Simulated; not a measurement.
# Run report: Al₄₈O₇₁, single-point calculation (part 1 of 2)

The run: single-point calculation of Al₄₈O₇₁ (defect cell, 119 atoms in the cell). Method and program: DFT, HSE06, PAW, plane waves (unnamed code).

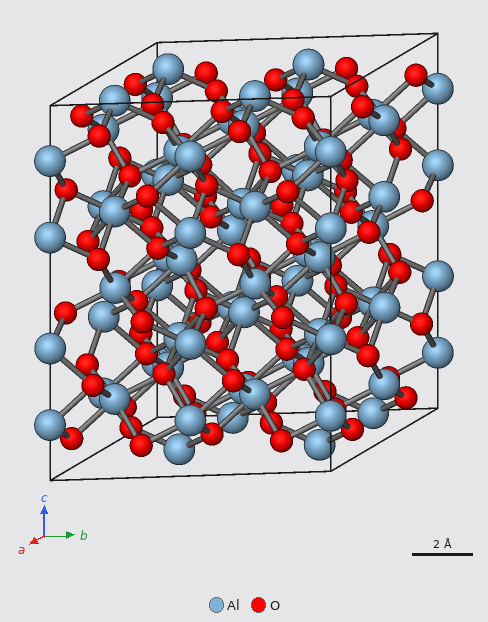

*The input geometry (ball-and-stick view of the cell of the calculation, seen slightly off an axis). An atom can appear more than once, as a periodic image.*

Near neighbours in the periodic cell (some may lie outside the picture): Al has 6 O at 1.85 to 1.99 Å; Al has 5 O at 1.85 to 2.06 Å; O has 4 Al at 1.85 to 2.06 Å.

**Input**
```yaml
crystal:
  lattice:
    - [9.547862, 0.000000, 0.000000]
    - [-4.773931, 8.268691, 0.000000]
    - [0.000000, 0.000000, 13.013576]
  atoms:
    - { symbol: Al, position: [0.333168, 0.166350, 0.185491] }
    - { symbol: Al, position: [0.333190, 0.666322, 0.185435] }
    - { symbol: Al, position: [0.833130, 0.166625, 0.185548] }
    - { symbol: Al, position: [0.832889, 0.666010, 0.185586] }
    - { symbol: Al, position: [0.166660, 0.332850, 0.018666] }
    - { symbol: Al, position: [0.166509, 0.832805, 0.018854] }
    - { symbol: Al, position: [0.666409, 0.332894, 0.018793] }
    - { symbol: Al, position: [0.666615, 0.832799, 0.018769] }
    - { symbol: Al, position: [0.166307, 0.332993, 0.314698] }
    - { symbol: Al, position: [0.166681, 0.833281, 0.314500] }
    - { symbol: Al, position: [0.666019, 0.332430, 0.316017] }
    - { symbol: Al, position: [0.666374, 0.833456, 0.314516] }
    - { symbol: Al, position: [0.166039, 0.332580, 0.518834] }
    - { symbol: Al, position: [0.166842, 0.832945, 0.518722] }
    - { symbol: Al, position: [0.665933, 0.341741, 0.523167] }
    - { symbol: Al, position: [0.666059, 0.832953, 0.518618] }
    - { symbol: Al, position: [0.999559, 0.000020, 0.352117] }
    - { symbol: Al, position: [0.999879, 0.499650, 0.352101] }
    - { symbol: Al, position: [0.500142, 0.000379, 0.352484] }
    - { symbol: Al, position: [0.499515, 0.499735, 0.352042] }
    - { symbol: Al, position: [0.999770, 0.999550, 0.147932] }
    - { symbol: Al, position: [0.999764, 0.499658, 0.148025] }
    - { symbol: Al, position: [0.499811, 0.999701, 0.148121] }
    - { symbol: Al, position: [0.499851, 0.499448, 0.147996] }
    - { symbol: Al, position: [0.999902, 0.999873, 0.648077] }
    - { symbol: Al, position: [0.999910, 0.499101, 0.648178] }
    - { symbol: Al, position: [0.499542, 0.999080, 0.647965] }
    - { symbol: Al, position: [0.508698, 0.498979, 0.643640] }
    - { symbol: Al, position: [0.000228, 0.999712, 0.852296] }
    - { symbol: Al, position: [0.000412, 0.499412, 0.852277] }
    - { symbol: Al, position: [0.499948, 0.999343, 0.852099] }
    - { symbol: Al, position: [0.499394, 0.499062, 0.850781] }
    - { symbol: Al, position: [0.333098, 0.166058, 0.685443] }
    - { symbol: Al, position: [0.334180, 0.664152, 0.685576] }
    - { symbol: Al, position: [0.832937, 0.166006, 0.685462] }
    - { symbol: Al, position: [0.834567, 0.667366, 0.686087] }
    - { symbol: Al, position: [0.333022, 0.166142, 0.481355] }
    - { symbol: Al, position: [0.332971, 0.665975, 0.481335] }
    - { symbol: Al, position: [0.831116, 0.167227, 0.481222] }
    - { symbol: Al, position: [0.834358, 0.667648, 0.480692] }
    - { symbol: Al, position: [0.333309, 0.166206, 0.981294] }
    - { symbol: Al, position: [0.333584, 0.666168, 0.981243] }
    - { symbol: Al, position: [0.833279, 0.166229, 0.981356] }
    - { symbol: Al, position: [0.832973, 0.665932, 0.981204] }
    - { symbol: Al, position: [0.167338, 0.333179, 0.814307] }
    - { symbol: Al, position: [0.166971, 0.832597, 0.814669] }
    - { symbol: Al, position: [0.666698, 0.332555, 0.814749] }
    - { symbol: Al, position: [0.666607, 0.832917, 0.814694] }
    - { symbol: O, position: [0.152569, 0.999714, 0.250064] }
    - { symbol: O, position: [0.152700, 0.499740, 0.250123] }
    - { symbol: O, position: [0.652741, 0.999906, 0.250069] }
    - { symbol: O, position: [0.652564, 0.499390, 0.250345] }
    - { symbol: O, position: [0.333141, 0.013270, 0.083445] }
    - { symbol: O, position: [0.333301, 0.513371, 0.083386] }
    - { symbol: O, position: [0.833133, 0.013310, 0.083429] }
    - { symbol: O, position: [0.833105, 0.513305, 0.083375] }
    - { symbol: O, position: [0.999633, 0.152561, 0.250093] }
    - { symbol: O, position: [0.999872, 0.652722, 0.250140] }
    - { symbol: O, position: [0.499551, 0.152605, 0.250202] }
    - { symbol: O, position: [0.499957, 0.652670, 0.250167] }
    - { symbol: O, position: [0.346660, 0.346745, 0.250002] }
    - { symbol: O, position: [0.346932, 0.846692, 0.250129] }
    - { symbol: O, position: [0.846795, 0.347025, 0.250358] }
    - { symbol: O, position: [0.846675, 0.846590, 0.250260] }
    - { symbol: O, position: [0.180233, 0.166185, 0.083343] }
    - { symbol: O, position: [0.180271, 0.666176, 0.083363] }
    - { symbol: O, position: [0.680334, 0.166343, 0.083402] }
    - { symbol: O, position: [0.680266, 0.666144, 0.083417] }
    - { symbol: O, position: [0.179464, 0.012504, 0.583402] }
    - { symbol: O, position: [0.180122, 0.512997, 0.583376] }
    - { symbol: O, position: [0.679959, 0.013163, 0.583427] }
    - { symbol: O, position: [0.166155, 0.179975, 0.416763] }
    - { symbol: O, position: [0.166090, 0.680020, 0.417002] }
    - { symbol: O, position: [0.665630, 0.181010, 0.416916] }
    - { symbol: O, position: [0.666283, 0.679414, 0.417376] }
    - { symbol: O, position: [0.013062, 0.332997, 0.416860] }
    - { symbol: O, position: [0.013910, 0.833550, 0.416727] }
    - { symbol: O, position: [0.512817, 0.333652, 0.416965] }
    - { symbol: O, position: [0.513422, 0.832835, 0.416627] }
    - { symbol: O, position: [0.013648, 0.179970, 0.916664] }
    - { symbol: O, position: [0.013549, 0.679716, 0.916536] }
    - { symbol: O, position: [0.513703, 0.179700, 0.916795] }
    - { symbol: O, position: [0.513977, 0.679828, 0.916441] }
    - { symbol: O, position: [0.999792, 0.346460, 0.750170] }
    - { symbol: O, position: [0.000489, 0.846934, 0.750063] }
    - { symbol: O, position: [0.500606, 0.345846, 0.749835] }
    - { symbol: O, position: [0.499949, 0.846093, 0.749937] }
    - { symbol: O, position: [0.486064, 0.319106, 0.083392] }
    - { symbol: O, position: [0.486218, 0.819191, 0.083374] }
    - { symbol: O, position: [0.986153, 0.319259, 0.083420] }
    - { symbol: O, position: [0.986011, 0.819050, 0.083395] }
    - { symbol: O, position: [0.485291, 0.165664, 0.583587] }
    - { symbol: O, position: [0.486756, 0.665528, 0.583026] }
    - { symbol: O, position: [0.985344, 0.166191, 0.583447] }
    - { symbol: O, position: [0.984150, 0.665034, 0.583489] }
    - { symbol: O, position: [0.332630, 0.318335, 0.583216] }
    - { symbol: O, position: [0.333154, 0.818386, 0.583357] }
    - { symbol: O, position: [0.832494, 0.319799, 0.583764] }
    - { symbol: O, position: [0.831999, 0.817202, 0.583296] }
    - { symbol: O, position: [0.318973, 0.485837, 0.416570] }
    - { symbol: O, position: [0.319181, 0.985768, 0.416794] }
    - { symbol: O, position: [0.819341, 0.487197, 0.416963] }
    - { symbol: O, position: [0.818993, 0.985947, 0.416967] }
    - { symbol: O, position: [0.319563, 0.332588, 0.916589] }
    - { symbol: O, position: [0.319516, 0.832669, 0.916700] }
    - { symbol: O, position: [0.819624, 0.332994, 0.916627] }
    - { symbol: O, position: [0.819675, 0.832910, 0.916661] }
    - { symbol: O, position: [0.346935, 0.999195, 0.750034] }
    - { symbol: O, position: [0.347966, 0.498670, 0.749877] }
    - { symbol: O, position: [0.846971, 0.999125, 0.749795] }
    - { symbol: O, position: [0.846378, 0.499318, 0.749418] }
    - { symbol: O, position: [0.152720, 0.152216, 0.749998] }
    - { symbol: O, position: [0.152902, 0.652030, 0.749825] }
    - { symbol: O, position: [0.652799, 0.152008, 0.750224] }
    - { symbol: O, position: [0.654145, 0.652381, 0.749846] }
    - { symbol: O, position: [0.166866, 0.485781, 0.916726] }
    - { symbol: O, position: [0.166669, 0.985608, 0.916726] }
    - { symbol: O, position: [0.666354, 0.485607, 0.916451] }
    - { symbol: O, position: [0.666696, 0.985736, 0.916674] }
  symmetry: { detect: false }
kpoints:
  mp_grid: { grid: [1, 1, 1], shift: [0.25, 0.25, 0.25] }
hamiltonian:
  xc: hse06
scf:
  occupations: { method: fermi_dirac, width: 0.01 }
output:
  forces: true
  eigenvalues: true
  populations: true
  eigenstates: { kpoints: [[0.25, 0.25, 0.25]], e_range: [-6.0, 6.0], localisation: true }
  write_density: true
  write_potential: true
  elf: true
  volumetric_format: npy
```

Run as:
```bash
dft run in.yaml --threads 4 --pin off --max-ram 61750MiB --runs-dir r --events-out ev --progress --plain --backend cuda --devices 0, --max-vram 37GiB
```

**Log**
```
Pseudopotentials: kind: paw
Functional definition: HSE06
  parameter a = 0.25
  parameter omega = 0.11/bohr
  exchange = pbe_x - a*pbe_x_sr(omega) + a*exact_x_sr(omega)
  correlation = pbe_c
Crystal: 119 atoms, lattice volume = 1027.400 Å³
Basis set: ecut = 420 eV, 20023 PW (Γ), exchange–correlation on 128×128×180 points (8 copies of the dense FFT grid, shifted against one another)
Bands: 404, of which v1, the nominal top of the filled ones, is band 285 counted from 1 (284 counted from 0)
Symmetry: 1 space group operations
k-points: 1
Non-local potential: Al, projectors of the file, l = 0: 2, l = 1: 2, l = 2: 1
Non-local potential: O, projectors of the file, l = 0: 2, l = 1: 2, l = 2: 1
PAW form: soft (Blöchl's): semilocal exchange-correlation on the pseudo side does not see the compensation charge
PAW frozen core: Al, regenerated for the run's functional, and the local potential with it (the file was generated under x = pbe(κ = 0.804, μ = 0.2195149727645171), c = pbe(β = 0.06672455060314922))
PAW frozen core: O, regenerated for the run's functional, and the local potential with it (the file was generated under x = pbe(κ = 0.804, μ = 0.2195149727645171), c = pbe(β = 0.06672455060314922))
PAW one-centre angular grid: Al, 110 points (default); XC on 64 Gauss nodes
PAW one-centre angular grid: O, 110 points (default); XC on 96 Gauss nodes
Initial density: superposition of atomic densities (neutral atoms: chi_scale 0, normalization atom), corrected by the library's trained network
Initial wavefunctions: pseudopotential atomic-orbital guess
Functional: x = pbe(κ = 0.804, μ = 0.2195149727645171), c = pbe(β = 0.06672455060314922), warm-up for x = pbe(κ = 0.804, μ = 0.2195149727645171) + 0.25 (exact − pbe) at short range (hse, ω = 0.20786987370883472 Å⁻¹), c = pbe(β = 0.06672455060314922); HSE06 as pw.x's `hse` composes it (authors' and Libxc's form: `xc: wpbeh`)
SCF iter   1: F=—  HF=-66263.394770 eV  |F-HF|=—  |Δ(HF+E_count)|=         —  Δρ=2.20e-3  dr2=7.46e-2  ethr=1.77e-3  ⟨swp⟩=17.0  Hψ=2440  notcnv=0
preconditioner: auto → none  [insulator: Δε(μ)=4.525 eV  Ē_g=17.388 eV  σ=0.010 eV  W_gap=1.00  n_scr=250 (ndim 8)  ℏωp=27.7 eV  f_vac=0.000  D(μ)=0.00/eV (n_scr^D=0)]
SCF iter   2: F=—  HF=-66263.420145 eV  |F-HF|=—  |Δ(HF+E_count)|=   2.54e-2  Δρ=1.08e-3  dr2=1.62e-2  ethr=1.31e-5  ⟨swp⟩=9.0  Hψ=1487  notcnv=0  defer=12
iter 3 solved again at ethr=2.09e-7 eV; its pass at ethr=2.84e-6 eV (dr2=1.19e-3 eV) is discarded
SCF iter   3: F=-66263.422394 eV  HF=-66263.423012 eV  |F-HF|=6.17e-4  |Δ(HF+E_count)|=   2.87e-3  Δρ=2.82e-4  dr2=1.13e-3  ethr=2.09e-7  ⟨swp⟩=6.0  Hψ=2128  notcnv=0  defer=8
SCF 1 stopped early in 3 iterations: F = -66263.422394 eV  dr2 = 1.13e-3
  greatest PAW one-centre occupation: 0.860 electrons in one spin orbital (limit 2), on the O atom at site 101 (counted from 0), in its partial waves of l = 0
Initial density: handed on by an earlier stage of this run
Initial wavefunctions: those handed on with the density
Functional: x = pbe(κ = 0.804, μ = 0.2195149727645171) + 0.25 (exact − pbe) at short range (hse, ω = 0.20786987370883472 Å⁻¹), c = pbe(β = 0.06672455060314922); HSE06 as pw.x's `hse` composes it (authors' and Libxc's form: `xc: wpbeh`)
Exchange kernel: α = 0.2500, screened, ω = 0.2079 Å⁻¹, Wigner–Seitz truncation, v(0) = 896.8962 eV·Å³, q-mesh 1×1×1, nearest image of the exchange supercell L = 9.55 Å, pair-density grid 48×48×64, without the augmentation charges, whose exchange is taken in its separable form (sized by the pseudopotential files, 60×60×90 at the most)
Frozen-core exchange: fock
SCF iter   1: F=—  HF=-66280.064572 eV  |F-HF|=—  |Δ(HF+E_count)|=         —  Δρ=7.48e-3  dr2=3.12e-1  ethr=1.99e-6  ⟨swp⟩=15.0  Hψ=2179  notcnv=0
preconditioner: auto → none  [insulator: Δε(μ)=5.618 eV  Ē_g=19.935 eV  σ=0.010 eV  W_gap=1.00  n_scr=250 (ndim 8)  ℏωp=27.7 eV  f_vac=0.000  D(μ)=0.00/eV (n_scr^D=0)]
SCF iter   2: F=—  HF=-66279.944880 eV  |F-HF|=—  |Δ(HF+E_count)|=   1.20e-1  Δρ=3.91e-3  dr2=6.60e-2  ethr=1.99e-6  ⟨swp⟩=6.0  Hψ=1503  notcnv=0
SCF iter   3: F=—  HF=-66280.108537 eV  |F-HF|=—  |Δ(HF+E_count)|=   1.64e-1  Δρ=1.47e-3  dr2=2.32e-2  ethr=1.99e-6  ⟨swp⟩=6.0  Hψ=1394  notcnv=0
SCF iter   4: F=—  HF=-66280.101585 eV  |F-HF|=—  |Δ(HF+E_count)|=   6.95e-3  Δρ=4.38e-4  dr2=2.20e-3  ethr=1.99e-6  ⟨swp⟩=5.0  Hψ=1343  notcnv=0
SCF iter   5: F=—  HF=-66280.101000 eV  |F-HF|=—  |Δ(HF+E_count)|=   5.85e-4  Δρ=7.13e-5  dr2=1.83e-4  ethr=2.82e-7  ⟨swp⟩=3.0  Hψ=898  notcnv=0
SCF iter   6: F=—  HF=-66280.102448 eV  |F-HF|=—  |Δ(HF+E_count)|=   1.45e-3  Δρ=1.25e-4  dr2=1.46e-4  ethr=5.23e-9  ⟨swp⟩=7.0  Hψ=1531  notcnv=0
SCF iter   7: F=-66280.102399 eV  HF=-66280.102405 eV  |F-HF|=6.15e-6  |Δ(HF+E_count)|=   4.24e-5  Δρ=2.43e-5  dr2=9.48e-6  ethr=5.23e-9  ⟨swp⟩=4.0  Hψ=1179  notcnv=0
SCF 2 stopped early in 7 iterations: F = -66280.102399 eV  dr2 = 9.48e-6
  Residual-converged pass: ⟨swp⟩=3.0  Hψ=871  notcnv=0  max |occ|·‖R‖ = 4.8e-6 eV (tolerance 6.7e-6 eV)  dr2=9.48e-6  dr2_onsite=3.06e-7  max |Δocc| = 0.0e0
  greatest PAW one-centre occupation: 0.863 electrons in one spin orbital (limit 2), on the O atom at site 114 (counted from 0), in its partial waves of l = 0
hybrid outer 1: dexx = +1.898e-1 eV, tail = 1.98e-4 eV
SCF iter   1: F=—  HF=-66280.101578 eV  |F-HF|=—  |Δ(HF+E_count)|=         —  Δρ=3.92e-5  dr2=9.08e-6  ethr=1.73e-7  ⟨swp⟩=17.0  Hψ=1297  notcnv=0
preconditioner: auto → none  [insulator: Δε(μ)=5.685 eV  Ē_g=19.924 eV  σ=0.010 eV  W_gap=1.00  n_scr=250 (ndim 8)  ℏωp=27.7 eV  f_vac=0.000  D(μ)=0.00/eV (n_scr^D=0)]
SCF iter   2: F=—  HF=-66280.101578 eV  |F-HF|=—  |Δ(HF+E_count)|=   6.91e-7  Δρ=1.20e-5  dr2=4.46e-7  ethr=1.28e-9  ⟨swp⟩=5.0  Hψ=972  notcnv=0
SCF iter   3: F=—  HF=-66280.101580 eV  |F-HF|=—  |Δ(HF+E_count)|=   1.82e-6  Δρ=6.33e-6  dr2=2.83e-7  ethr=4.72e-11  ⟨swp⟩=9.0  Hψ=1498  notcnv=0  defer=10
SCF iter   4: F=—  HF=-66280.101579 eV  |F-HF|=—  |Δ(HF+E_count)|=   6.46e-8  Δρ=2.22e-6  dr2=4.55e-8  ethr=4.72e-11  ⟨swp⟩=7.0  Hψ=937  notcnv=0  defer=1
SCF iter   5: F=-66280.101579 eV  HF=-66280.101579 eV  |F-HF|=5.24e-10  |Δ(HF+E_count)|=   1.03e-8  Δρ=4.11e-7  dr2=1.50e-9  ethr=6.52e-12  ⟨swp⟩=6.0  Hψ=841  notcnv=0
SCF 3 converged in 5 iterations: F = -66280.101579 eV  dr2 = 1.50e-9
  Residual-converged pass: ⟨swp⟩=2.0  Hψ=689  notcnv=0  max |occ|·‖R‖ = 1.1e-6 eV (tolerance 3.4e-6 eV)  dr2=1.41e-9  dr2_onsite=6.57e-11  max |Δocc| = 0.0e0
```

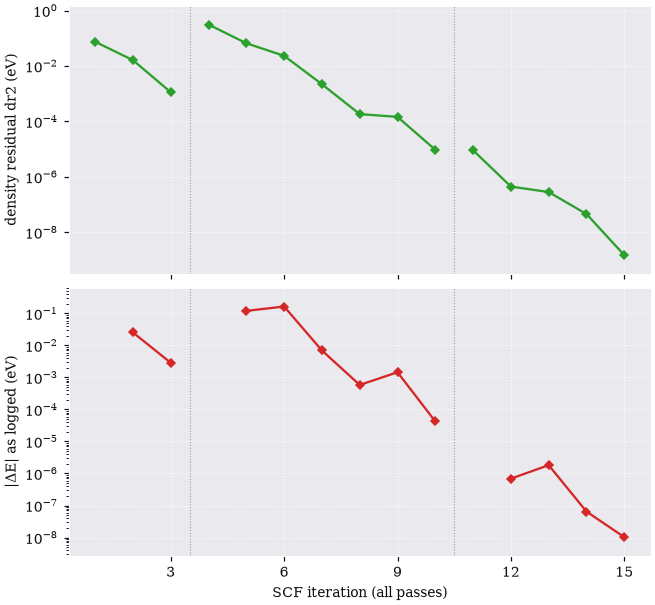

*Convergence of the self-consistent field: density residual dr2 and size of the energy change against the SCF iteration. The run starts with a semilocal functional; after that each stretch between dotted lines is one SCF of the hybrid functional between two exact rebuilds of the exchange operator by the outer loop. Early passes are stopped at a loose threshold.*

The passes take 3, 7 and 5 iterations.

```
hybrid outer 2: dexx = +1.811e-6 eV, tail = 3.17e-8 eV, Δε = 6.48e-4 eV (about 8.43e-6 eV left of the loop's levels), ΔF = 2.13e-3 eV/Å (tail 1.35e-4)
NSCF: frozen V_eff on 1 k-points
hybrid SCF converged: 2 outer / 12 inner (+3 warm-up), last move |dexx| = 1.81e-6 eV, tail = 3.17e-8 eV
Stability not checked: this state was not tested for a lower state beside it, because the functional holds exact exchange (a hybrid, or Hartree-Fock), whose exchange loop this test does not read (fock_operator; see scf.lower_state_search)
Free energy (F): -66280.101580 eV
Harris-Foulkes:  -66280.101580 eV  (|F-HF|=5.24e-10)
Internal energy: -66280.101580 eV  (E = F + TS)
E sigma→0 (E₀):  -66280.101580 eV
Fermi energy:    12.126977 eV
--- Per-component energies (eV) ---
  E_band       = -299.728891
  E_kinetic    = 14083.348894
  E_local      = -23919.060014  (includes V_loc(G=0)·N_el)
  E_nonlocal   = 3745.873265
  E_hartree    = 8943.919404
  E_xc         = -5870.624067
  E_vxc        = -6607.446056  (∫ρ·V_xc dr)
  E_exx        = -1613.675248  (= α·E_x^exact, valence–valence)
  E_paw        = -33520.991396  (= ΣΔE_a)
  E_vpaw       = -2263.114920  (= ΣTr[D̂ρ^β])
  E_aug_tail   = 0.178062  (compensation charges beyond the density's cutoff)
  E_ewald      = -28125.024916
  E_core_change = -4.045558  (= ΣΔE_core)
  E_smearing   = -0.000000  (= −TS)
  E_closure    = -0.000005  (closes the sum)
  Σ components = -66280.101580   (vs F -66280.101580, Δ=0.00e0)
```

Run time: the HSE06 single point behind this (119 atoms in its input) took 37 s (wall time) on one NVIDIA H100 GPU, with 4 threads of AMD EPYC 7R13. The host was shared, so the time is rough. The unnamed code was a development build.
